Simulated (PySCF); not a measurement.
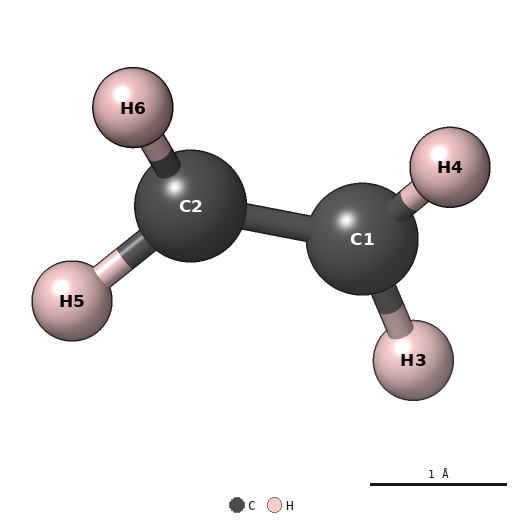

Geometry: a frame of a GFN2-xTB molecular-dynamics simulation, not a minimum.

List the bonds and their lengths.

```csv
bond,length (Å),order
C1–C2,1.320,double
C1–H3,1.158,single
C1–H4,1.020,single
C2–H5,1.137,single
C2–H6,1.068,single
```

Run time: the PBE0/pcSseg-1 NMR shielding run behind this (6 atoms in its input) took 3 s on one thread (processor not recorded).
